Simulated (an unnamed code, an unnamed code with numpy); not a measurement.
## Al3GaAs4 (alloy, x = 0.25, one random ordering in a cell of 16 atoms, cell built by hand): Seebeck coefficient, 900 K against p-type doping, fitted and tested on a withheld row

The structure was built from a prototype and need not be the compound's stable phase.

System: Al3GaAs4 (alloy, x = 0.25, one random ordering in a cell of 16 atoms, cell built by hand), 1 Ga, 3 Al and 4 As in the cell, space group Amm2. Cell as run: a = 4.015, b = 6.946, c = 6.946 Å, angles 70.6, 90.0, 90.0°, 8 atoms.

Method: DFT r2SCAN, scalar-relativistic, plane waves, PAW; PAW set soft_1 (unnamed code). Settings shared by all rows: cutoff 500 eV. At 300 K and 1e18 cm⁻³ the holes give a Lorenz number of 2.15e-8 V²/K², against 1.86e-8 for one parabolic band: non-parabolic or further bands raise it, and so does an edge that the interpolation resolves poorly, so the value is rough. Semilocal functionals usually give gaps that are too small, and light masses that are too light along with them. Spin–orbit coupling is left out, which can shift and split bands of the heavier elements.

Boltzmann transport in rigid bands with a constant relaxation time, without phonon drag. Mean of the diagonal.

The table, with one value held back:

```
p-type doping (cm⁻³)  Seebeck coefficient, 900 K (μV/K)
            1.000e17                                  ?
            1.000e18                              712.2
            3.000e18                              617.6
            1.000e19                              514.0
            3.000e19                              419.7
            1.000e20                              317.2
            3.000e20                              225.9
            1.000e21                              132.2
```

Q: Choose a law, fit it, and give the withheld Seebeck coefficient, 900 K (p-type doping = 1.000e17 cm⁻³).

**Law.** For a non-degenerate semiconductor the Seebeck coefficient moves by (k/e) ln 10 = 198 μV/K for each decade of carriers, a straight line in log10 n. Only rows with |S| over 200 μV/K (a picked bound, near the onset of degeneracy) and past any maximum of |S| are used. In symbols, S = c0 + c1 log10 n, with Seebeck coefficient, 900 K in μV/K.

**Fit.** Least squares on 6 rows: the means are 19.2385 for log10 n and 467.767 for the value; the sums about the means are Sxx = 4.34129 and Sxy = -853.528. So c1 = Sxy/Sxx = -196.607 and c0 = 467.767 − c1 × 19.2385 = 4250.19.

```
p-type doping (cm⁻³)  log10 n  computed     fit  computed − fit
            1.000e18       18     712.2  711.26            0.94
            3.000e18   18.477     617.6  617.48            0.12
            1.000e19       19     514.0  514.66           -0.66
            3.000e19   19.477     419.7  420.88           -1.18
            1.000e20       20     317.2  318.05           -0.85
            3.000e20   20.477     225.9  224.27            1.63
```

The slope is -197 μV/K a decade, 99 % of the non-degenerate 198.

**Prediction.** At p-type doping = 1.000e17 cm⁻³, log10 n = 17, so the law predicts 907.87 μV/K. The computed value is 906.2 μV/K, 1.67 below the prediction (0.2 % of it). The row lies beyond the fitted rows, so this is an extrapolation. The miss is 1.7 times the rms residual of the fit, 1.01.

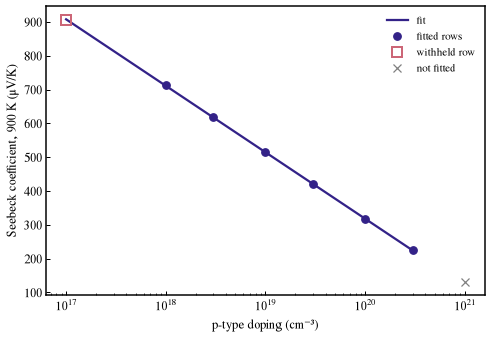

The rows, the fitted law and the withheld row.

Measured cost of this study's runs, whether or not they are used above (unnamed code, r2SCAN, Al3GaAs4, 8 atoms, cutoff 500 eV), all on 4 threads of Intel Xeon at 2.50GHz (Skylake/Cascade Lake), shared host:

| run | k-mesh | dense mesh | runs | wall time |
| --- | --- | --- | --- | --- |
| SCF | 4×4×4 | – | 1 | 49 s |
| cell relaxation | 6×4×4 | – | 2 | 2.8 to 3.6 min each |
| SCF, dense-mesh levels and bands, from a saved state | 6×4×4 | 12×8×8 | 1 | 3 min |
| SCF and states at listed k-points, from a saved state | 6×4×4 | – | 1 | 2.5 min |

Each time is that of one step. Some steps read the files of earlier runs, which need not all be listed here.

[Launcher and loader lines and one remark on files are left out of these logs.]

[Logs are printed without paths, hosts, clocks, repeated set-up lines and the standing remarks that a program may print on its own settings, such as how far it seeks lower states.]

[Hosts, paths, dates, database ids (printed as entryN), source tags and the programs' standing remarks are cut or masked in the printed files.]
